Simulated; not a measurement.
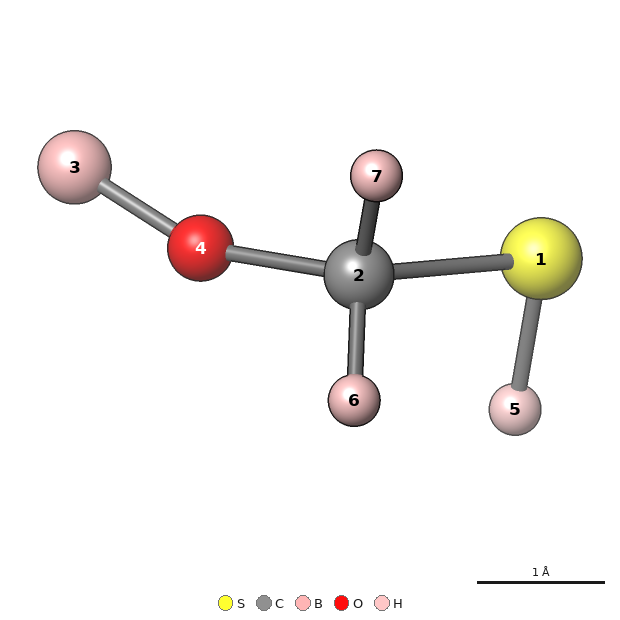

Orthographic view. Depth is shown by fading: the farther an atom, the more it takes the colour of the background. The computed structure is the end point of a PBE-D4/def2-SVP optimisation. No frequency run is at hand to confirm it as a minimum.

Write a Z-matrix (Å, degrees) in the order of the atom numbers, with these reference atoms: 2 to 1; 3 to 2, 1; 4 to 3, 1, 2; 5 to 1, 2, 4; 6 to 2, 4, 3; 7 to 2, 6, 4.

```
S  
C    1   1.814
B    2   2.670   1   112.1
O    3   1.295   1    31.2   2   -20.8
H    1   1.363   2    95.9   4   -73.6
H    2   1.106   4   107.6   3   157.0
H    2   1.108   6   109.0   4   117.8
```

The run behind this (7 atoms in its input) took 11 s (wall time) on 2 threads of Intel Xeon 6975P-C. The host was shared, so the time is rough. The program was a development build.
